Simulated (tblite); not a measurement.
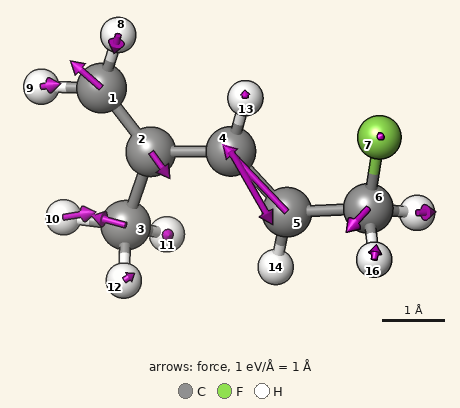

Starting geometry of C$_{6}$H$_{9}$F with the computed forces as purple arrows. The picture is a ball-and-stick view, seen at a tilt.

These are results of GFN2-xTB geometry optimisation, gas phase in tblite, not measurements. 

### What follows when this structure is relaxed?

It isn't relaxed: the largest force vector, on a C atom, is 1.55 eV/Å. The final displacements follow the starting forces only in part (cosine between the two patterns 0.44). Over 21 geometry steps the energy falls by 1.19 kcal/mol. The atom that moves furthest after the best rigid fit is an H atom (0.042 Å). By element the largest moves are H 0.042 Å, C 0.026 Å, F 0.011 Å. Near-neighbour distances that change, for instance: C–C 1.356 → 1.330 Å, C–H 1.109 → 1.087 Å, C–H 1.085 → 1.099 Å, C–H 1.089 → 1.076 Å. Among the angles between lasting bonds that change: H–C–H 106.4° → 108.6°.

Time and hardware: the GFN2-xTB geometry optimisation behind this (16 atoms in its input) took 0.17 s of wall time on one thread of Arm Neoverse N1, with a peak memory of 0.18 GiB. The host was shared with other jobs.
